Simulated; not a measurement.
# La on the Co(0001) surface

La atoms on one face of a Co(0001) slab of four planes, one for every nine atoms of the outermost plane. The atoms were relaxed with PBE. Deeper planes are drawn paler.

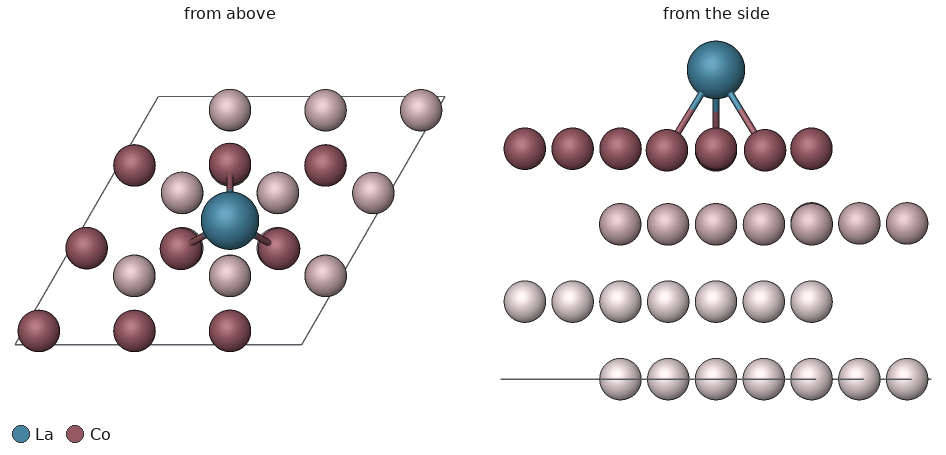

Each La sits in a hollow between three atoms, 2.08 Å above the outermost plane of Co, with La–Co distances of 2.58 Å. No atom of the second plane lies below it, which makes it the fcc hollow. Whether another site would be lower in energy isn't told by this run.

Run time: 59 min on 4 threads of Arm Neoverse V1, shared host (relaxation of atoms, PBE, spin-polarised, LaCo36, 37 atoms, k-mesh 4×4×1, cutoff 420 eV).
